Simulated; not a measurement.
# SiBr5: a trial structure relaxed

The task: take a trial cell of SiBr5 to zero force and stress.

Method: DFT PBE, scalar-relativistic, plane waves, PAW.

## (1) The starting structure

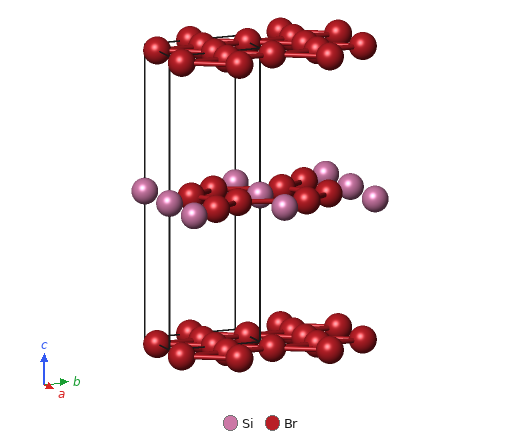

Start, viewed slightly off an axis; silicon pink, bromine red. 2×2×1 cells are drawn. Atoms on the faces are drawn again on the opposite ones.

Structure file:

```xyz
6
Lattice="4.6132 0.0000 0.0000 -2.3066 3.9952 0.0000 0.0000 0.0000 11.2270" Properties=species:S:1:pos:R:3 pbc="T T T"
Si    0.0000    0.0000    5.6135
Br    2.3066    0.0000    0.0000
Br   -1.1533    1.9976    0.0000
Br    1.1533    1.9976    0.0000
Br    0.0000    2.6635    5.6135
Br    2.3066    1.3317    5.6135
```

The cell is invented: random cell by space group and Wyckoff sites (P6/mmm, No. 191). Its size is a rough estimate.

## (2) The guess as it stands, on a coarse mesh

input.yaml

```yaml
crystal:
  lattice:
    - [4.61324147, 0.0, 0.0]
    - [-2.30662074, 3.99518431, 0.0]
    - [0.0, 0.0, 11.22695434]
  atoms:
    - { symbol: Si, position: [0.0, 0.0, 0.5] }
    - { symbol: Br, position: [0.5, 0.0, 0.0] }
    - { symbol: Br, position: [0.0, 0.5, 0.0] }
    - { symbol: Br, position: [0.5, 0.5, 0.0] }
    - { symbol: Br, position: [0.33333333, 0.66666667, 0.5] }
    - { symbol: Br, position: [0.66666667, 0.33333333, 0.5] }
basis:
  ecutwfc: 420
kpoints:
  mp_grid: { grid: [6, 6, 2] }
hamiltonian:
  xc: pbe
scf:
  occupations: { method: gaussian, width: 0.1 }
  lower_state_search: "off"
output:
  forces: true
  stress: true
  eigenvalues: true
```

Started as:

```bash
dft run input.yaml --threads 1 --pin off --max-ram 2560MiB --backend cpu --events-out ev --progress --plain --runs-dir out
```

The program printed, cut to the lines that bear on the results:

```text
[...]
SCF converged after 9 iterations
Free energy (F): -14542.071436 eV
[...]
E sigma→0 (E₀):  -14542.051966 eV
Entropy (-TS):   -0.038940 eV (-6.490 meV/atom)
Fermi energy:    3.525738 eV
[...]
--- Forces (eV/Å), atoms counted from 1 ---
  atom   1  Si     0.00000000    -0.00000000     0.00000000
  atom   2  Br     0.00000000     0.00000000     0.00000000
  atom   3  Br    -0.00000000     0.00000000     0.00000000
  atom   4  Br    -0.00000000     0.00000000     0.00000000
  atom   5  Br     0.00000000    -0.00000000     0.00000000
  atom   6  Br    -0.00000000     0.00000000     0.00000000
[...]
--- Stress (GPa, compression-positive) ---
       39.760909       0.000000       0.000000
       -0.000000      39.760909       0.000000
        0.000000       0.000000      -0.074441
  P = ⅓ Tr σ = 26.4825 GPa (264.825 kbar)
--- Band table (eV; the first three rows and the last of 14) ---
  k-point 0: bands = ["-17.8083", "-14.2368", "-11.0345", "-11.0345", "-10.2872", "-8.9809", "-4.5843", "-4.5843", "-3.9364", "-2.7441", "-2.7441", "-1.8343", "-1.7925", "-0.7165", "-0.7165", "1.3949", "1.3949", "1.9227", "5.0909", "5.2301", "6.2743", "6.8972", "8.0095", "8.1533", [...]
[...]
```

It took 10 s on 1 thread of Intel Xeon at 2.50GHz (Skylake/Cascade Lake), shared host; peak memory 0.44 GiB.

Read-out: pressure 26.5 GPa, largest force 0.00 eV/Å, gap on this mesh none (metal). A cheap, loose relaxation comes first.

[end of part 1 of 4]
